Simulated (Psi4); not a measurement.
# Single-point calculation of GeH4

- system: GeH4
- method: M06-2X/6-31G, RKS (Psi4 1.11)

The geometry comes from this level: GFN2-xTB.

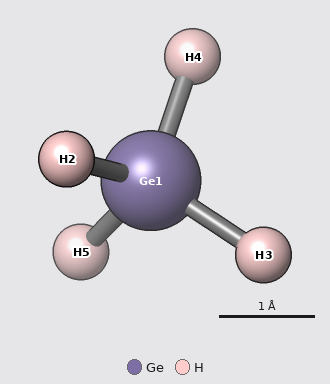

Fig. 1: The structure (ball-and-stick view, seen at an oblique angle; atoms are numbered from 1 in the order of the input). Sticks mark near contacts. Bond lengths as drawn: Ge–H 1.48 Å.

The input (calc.py):
```python
import psi4

psi4.set_memory(1600000000)
psi4.set_num_threads(1)
psi4.set_output_file('run.log', False)

with open('geh4.xyz') as f:
    atoms = ''.join(f.readlines()[2:])
molecule = psi4.geometry('0 1\n' + atoms + 'symmetry c1\nno_reorient\nno_com')

psi4.set_options({
    'basis': '6-31G',
    'puream': True,
    'e_convergence': 1e-09,
    'd_convergence': 1e-08,
    'scf_type': 'pk',
    'dft_radial_points': 99,
    'dft_spherical_points': 590,
})

e_tot, wfn = psi4.energy("m06-2x", molecule=molecule, return_wfn=True)
print(f'm06-2x energy: {e_tot:.10f} Eh')
```

File geh4.xyz:
```
5
GeH4
Ge     0.000120     0.000440    -0.000220
H      0.011480    -0.018150     1.481920
H      1.394900     0.010030    -0.503500
H     -0.707610     1.213950    -0.473620
H     -0.698890    -1.206270    -0.504580
```

Machine: 1 thread of Intel Xeon (Granite Rapids), 64 GiB of memory available, shared host.

Run as:
```bash
python calc.py
```

Output:
```
:18:25:40,44 INFO     [psi4.driver.driver:534] Return energy(): -2079.00733897871

    h
    h
    h

    -----------------------------------------------------------------------

    Memory:     1.5 GiB
    Threads:    1
                ecpint, einsums, f̶o̶r̶t̶e̶, gauxc, gcp, g̶d̶m̶a̶, geometric, g̶p̶u̶_̶d̶f̶c̶c̶,
                i̶n̶t̶e̶g̶r̶a̶t̶o̶r̶x̶x̶, i̶p̶i̶, libefp, m̶d̶i̶, m̶p̶2̶d̶, m̶r̶c̶c̶, ooo,
                o̶p̶e̶n̶f̶e̶r̶m̶i̶o̶n̶p̶s̶i̶4̶, pcmsolver, p̶s̶i̶4̶f̶o̶c̶k̶c̶i̶, p̶s̶i̶x̶a̶s̶,
                p̶y̶e̶i̶n̶s̶u̶m̶s̶, r̶e̶s̶p̶, s̶i̶m̶i̶n̶t̶, s̶n̶s̶m̶p̶2̶,
                v̶2̶r̶d̶m̶_̶c̶a̶s̶s̶c̶f̶

   => Loading Basis Set <=

    Name: 6-31G
    Role: ORBITAL
    Keyword: BASIS

         ---------------------------------------------------------
                                   SCF
                              RKS Reference
                        1 Threads,   1525 MiB Core
         ---------------------------------------------------------

  ==> Geometry <==

    Molecular point group: c1
    Full point group: C1

    Geometry (in Angstrom), charge = 0, multiplicity = 1:

       Center              X                  Y                   Z               Mass
    ------------   -----------------  -----------------  -----------------  -----------------
         GE           0.000120000000     0.000440000000    -0.000220000000    73.921177761000
         H            0.011480000000    -0.018150000000     1.481920000000     1.007825032230
         H            1.394900000000     0.010030000000    -0.503500000000     1.007825032230
         H           -0.707610000000     1.213950000000    -0.473620000000     1.007825032230
         H           -0.698890000000    -1.206270000000    -0.504580000000     1.007825032230

  Running in c1 symmetry.

  Rotational constants: A =      2.85608  B =      2.85336  C =      2.85105 [cm^-1]
  Rotational constants: A =  85622.98404  B =  85541.67740  C =  85472.41217 [MHz]
  Nuclear repulsion =   46.996950796957861

  Charge       = 0
  Multiplicity = 1
  Electrons    = 36
  Nalpha       = 18
  Nbeta        = 18

  ==> Algorithm <==

  SCF Algorithm Type is PK.
  DIIS enabled.
  MOM disabled.
  Fractional occupation disabled.
  Guess Type is SAD.
  Energy threshold   = 1.00e-09
  Density threshold  = 1.00e-08
  Integral threshold = 1.00e-12

  ==> Primary Basis <==

  Basis Set: 6-31G
    Blend: 6-31G
    Number of shells: 19
    Number of basis functions: 35
    Number of Cartesian functions: 37
    Spherical Harmonics?: true
    Max angular momentum: 2

  ==> DFT Potential <==

   => LibXC <=

    Version 7.1.2

   => Composite Functional: M06-2X <=

    Deriv               =              1
    GGA                 =           TRUE
    Meta                =           TRUE

    Exchange Hybrid     =           TRUE
    MP2 Hybrid          =          FALSE

   => Exchange Functionals <=

    1.0000   XC_HYB_MGGA_X_M06_2X

   => Exact (HF) Exchange <=

    0.5400               HF

   => Correlation Functionals <=

    1.0000   XC_MGGA_C_M06_2X

   => LibXC Density Thresholds  <==

    XC_MGGA_C_M06_2X:  1.00E-12
    XC_HYB_MGGA_X_M06_2X:  1.00E-15

   => Molecular Quadrature <=

    Radial Scheme          =       TREUTLER
    Pruning Scheme         =           NONE
    Nuclear Scheme         =       TREUTLER

    Blocking Scheme        =         OCTREE
    BS radius alpha        =              1
    Pruning alpha          =              1
    Radial Points          =             99
    Spherical Points       =            590
    Total Points           =         279908
    Total Blocks           =           2083
    Max Points             =            256
    Max Functions          =             35
    Weights Tolerance      =       1.00E-15

  ==> Integral Setup <==

  Using in-core PK algorithm.
   Calculation information:
      Number of atoms:                   5
      Number of AO shells:              19
      Number of primitives:             58
      Number of atomic orbitals:        37
      Number of basis functions:        35

      Integral cutoff                 1.00e-12
      Number of threads:                 1

  Performing in-core PK
  Using 397530 doubles for integral storage.
  We computed 18145 shell quartets total.
  Whereas there are 18145 unique shell quartets.

  ==> DiskJK: Disk-Based J/K Matrices <==

    J tasked:                  Yes
    K tasked:                  Yes
    wK tasked:                  No
    Memory [MiB]:              553
    Schwarz Cutoff:          1E-12

  Cached 100.0% of DFT collocation blocks in 0.577 [GiB].

  Minimum eigenvalue in the overlap matrix is 3.3322033616E-02.
  Reciprocal condition number of the overlap matrix is 8.8899770797E-03.
    Using symmetric orthogonalization.

  ==> Pre-Iterations <==

  SCF Guess: Superposition of Atomic Densities via on-the-fly atomic UHF (no occupation information).

   -------------------------
    Irrep   Nso     Nmo
   -------------------------
     A         35      35
   -------------------------
    Total      35      35
   -------------------------

  ==> Iterations <==

                        Total Energy        Delta E     RMS |[F,P]|

   @RKS iter SAD: -2075.57129984257244   -2.07557e+03   0.00000e+00
   @RKS iter   1: -2077.75700690756139   -2.18571e+00   7.09879e-02 DIIS/ADIIS
   @RKS iter   2: -2078.03261544856923   -2.75609e-01   7.23535e-02 DIIS/ADIIS
   @RKS iter   3: -2079.00151940814976   -9.68904e-01   5.53147e-03 DIIS/ADIIS
   @RKS iter   4: -2079.00728972179513   -5.77031e-03   2.41800e-04 DIIS/ADIIS
   @RKS iter   5: -2079.00733813316901   -4.84114e-05   3.80877e-05 DIIS
   @RKS iter   6: -2079.00733896975180   -8.36583e-07   2.62959e-06 DIIS
   @RKS iter   7: -2079.00733897857617   -8.82437e-09   4.79199e-07 DIIS
   @RKS iter   8: -2079.00733897870941   -1.33241e-10   3.93756e-08 DIIS
   @RKS iter   9: -2079.00733897870987   -4.54747e-13   2.30375e-09 DIIS
  Energy and wave function converged.

  ==> Post-Iterations <==

   Electrons on quadrature grid:
      Ntotal   =   35.9999999808 ; deviation = -1.924e-08

    Orbital Energies [Eh]
    ---------------------

    Doubly Occupied:

       1A   -400.921409     2A    -50.480859     3A    -45.009477
       4A    -45.009475     5A    -45.009473     6A     -6.470247
       7A     -4.633476     8A     -4.633473     9A     -4.633471
      10A     -1.351588    11A     -1.351581    12A     -1.351576
      13A     -1.348009    14A     -1.348001    15A     -0.637433
      16A     -0.403819    17A     -0.403620    18A     -0.403496

    Virtual:

      19A      0.088011    20A      0.088143    21A      0.088311
      22A      0.129613    23A      0.221640    24A      0.236504
      25A      0.236567    26A      0.236617    27A      0.986650
      28A      0.986841    29A      0.987033    30A      1.003189
      31A      2.926186    32A      2.926194    33A      2.998290
      34A      2.998377    35A      2.998506

    Final Occupation by Irrep:
              A
    DOCC [    18 ]
    NA   [    18 ]
    NB   [    18 ]

  @RKS Final Energy: -2079.00733897870987

   => Energetics <=

    Nuclear Repulsion Energy =             46.9969507969578615
    One-Electron Energy =               -2991.2296525453448339
    Two-Electron Energy =                 903.2429376150357712
    DFT Exchange-Correlation Energy =     -38.0175748453588227
    Empirical Dispersion Energy =           0.0000000000000000
    VV10 Nonlocal Energy =                  0.0000000000000000
    Total Energy =                      -2079.0073389787103224

Computation Completed

Properties will be evaluated at   0.000000,   0.000000,   0.000000 [a0]

Properties computed using the SCF density matrix

 Multipole Moments:

 ------------------------------------------------------------------------------------
     Multipole            Electronic (a.u.)      Nuclear  (a.u.)        Total (a.u.)
 ------------------------------------------------------------------------------------

 L = 1.  Multiply by 2.5417464519 to convert [e a0] to [Debye]
 Dipole X            :         -0.0068323            0.0070298            0.0001975
 Dipole Y            :         -0.0247040            0.0257759            0.0010719
 Dipole Z            :          0.0125950           -0.0128879           -0.0002929
 Magnitude           :                                                    0.0011286

 ------------------------------------------------------------------------------------

	total time  =          5 seconds =       0.08 minutes
```

Standard output:
```
m06-2x energy: -2079.0073389787 Eh
```

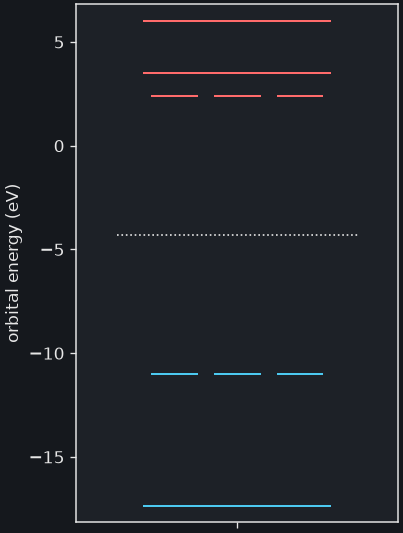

Fig. 2: Orbital energies near the frontier; the dotted line parts filled from empty levels, and levels within 0.02 eV of each other stand side by side. Highest filled −10.98 eV, lowest empty 2.39 eV, 13.37 eV apart.

Summary:

| quantity | value |
| --- | --- |
| outcome | converged |
| total energy | −2079.007339 hartree |
| basis functions | 35 |
| HOMO | −10.98 eV |
| LUMO | 2.39 eV |
| dipole moment | 0.00 D |
| wall time | 6 s |
| peak memory | 0.84 GiB |
